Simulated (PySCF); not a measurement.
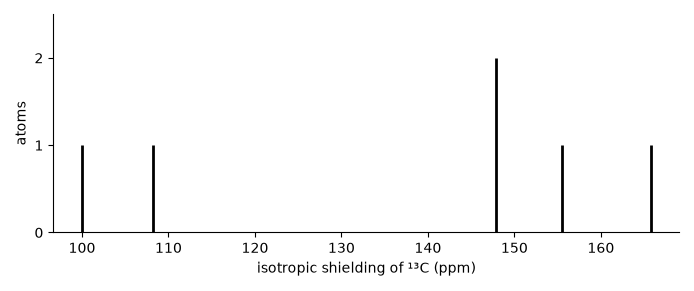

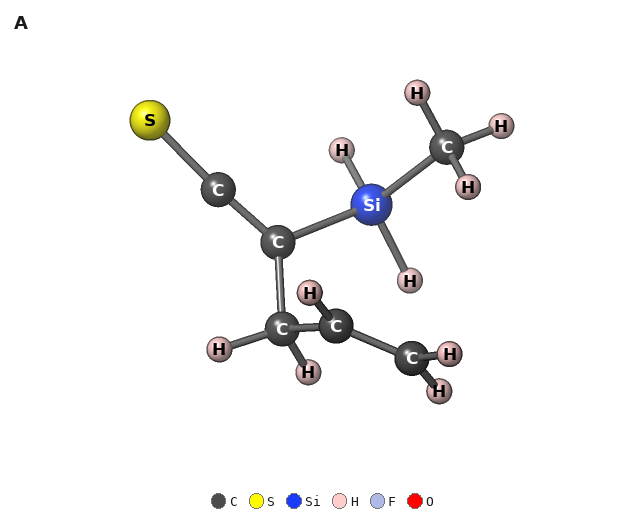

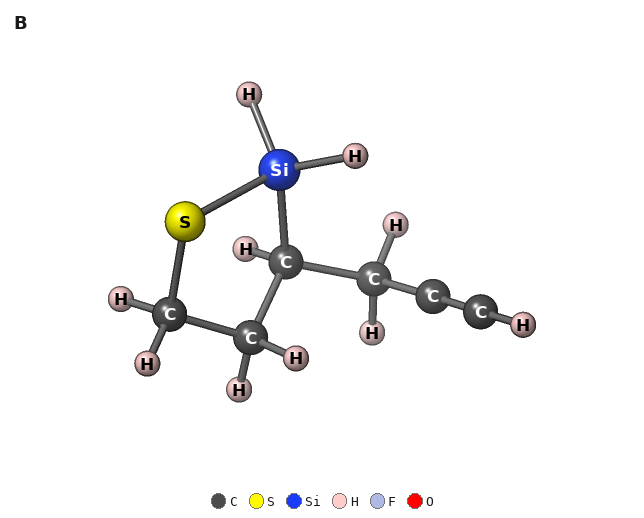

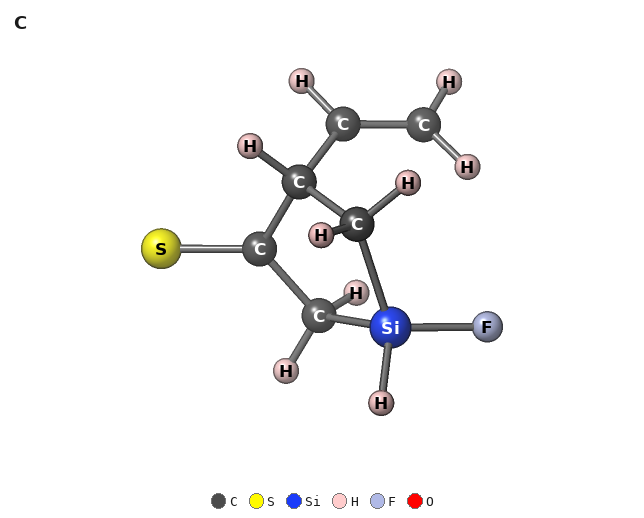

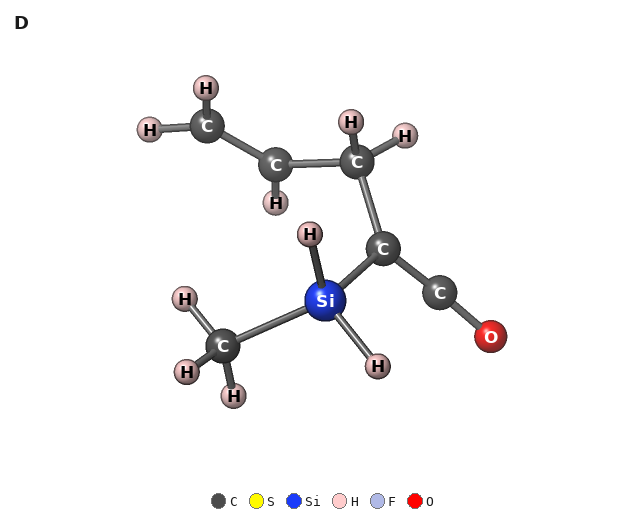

The sticks are computed shieldings of one of the molecules, for one fixed geometry (GFN2-xTB) with near-equal lines merged to their mean. Low shielding means a high chemical shift. Method: GIAO PBE0/pcSseg-1 NMR shielding, non-relativistic, gas phase (PySCF 2.14.0).

### Which molecule gives this pattern?

B, `C#CC[C@H]1CCS[SiH2]1`. Its 6 C atoms give lines at 100.0, 108.2, 147.8 (2 atoms), 155.5, 165.8 ppm.

The geometry is semi-empirical. Around Si such bond lengths and angles can be off by a tenth of an ångström or more and by several degrees, and values that hang on the shape move with them.

Run times: 4 timed runs behind this (PBE0/pcSseg-1 NMR shielding; inputs of 18 atoms) took 67 to 91 s of wall time each, on one thread of Arm Neoverse N1. The hosts were shared, so the times are rough.
